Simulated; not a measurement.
# In₂O: crystal structure

In₂O, cubic, space group Fm3̄m (No. 225), with a = 6.338 Å. This is the relaxed structure, by PBE with D4 dispersion.

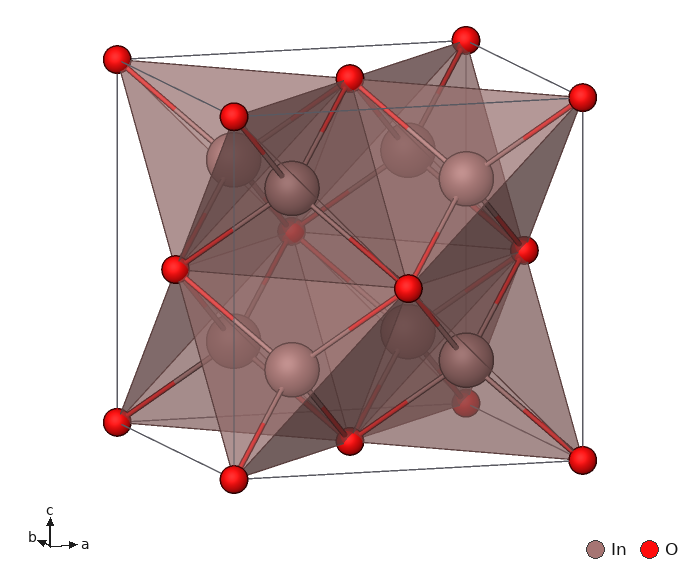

The In atoms sit inside the shaded polyhedra. The frame is the conventional cell.

Each In has four O neighbours, 2.74 Å away, at the corners of a regular tetrahedron. The InO₄ tetrahedra share edges and corners with one another. Each O is bound to eight In. The bonds link all atoms into one three-dimensional net.

With 4 formula units in a cell of 254.6 Å³ the density is 6.41 g/cm³. This arrangement was built for the calculation; it isn't taken from a measured crystal.

Run time: 2.2 s on 8 threads of Intel Xeon Platinum 8488C (Sapphire Rapids), shared host (cell relaxation, PBE+D4, In2O, 3 atoms, k-mesh 12×12×12, cutoff 420 eV).
